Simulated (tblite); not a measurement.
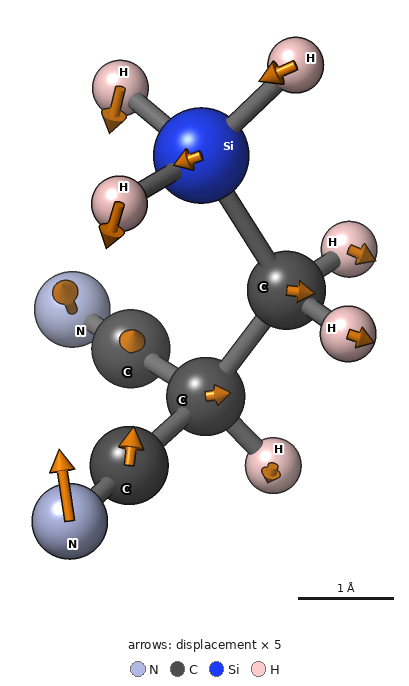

This is a relaxation of C4H6N2Si. The starting structure is drawn; orange arrows show the displacements, magnified 5 times. The two geometries are superimposed by the best rigid fit.

Style: ball-and-stick. Shown from a free direction.

Theory: tblite, GFN2-xTB geometry optimisation, gas phase. 

**Atoms of which element are displaced furthest, and by how much?**

Nitrogen: up to 0.16 Å, against 0.11 Å for hydrogen.

**What did the optimiser do to the structure, and how much energy did it gain?**

After 39 geometry steps the energy has fallen by 0.204 eV. The largest moves after the best rigid fit, 0.16 Å, are those of N atoms. By element the largest moves are N 0.16 Å, H 0.11 Å, C 0.09 Å, Si 0.07 Å. Among the contacts that change: C–Si 1.869 → 1.916 Å, C–N 1.178 → 1.142 Å, C–C 1.476 → 1.449 Å, H–Si 1.485 → 1.462 Å. Among the angles between lasting bonds that change: C–C–C 113.2° → 108.5°, C–C–Si 118.2° → 114.1°, C–C–H 106.4° → 110.4°.

Time and hardware: the GFN2-xTB geometry optimisation behind this (13 atoms in its input) took 0.33 s of wall time on one thread of Arm Neoverse N1, with a peak memory of 0.18 GiB. The host was shared with other jobs, which can slow a run.
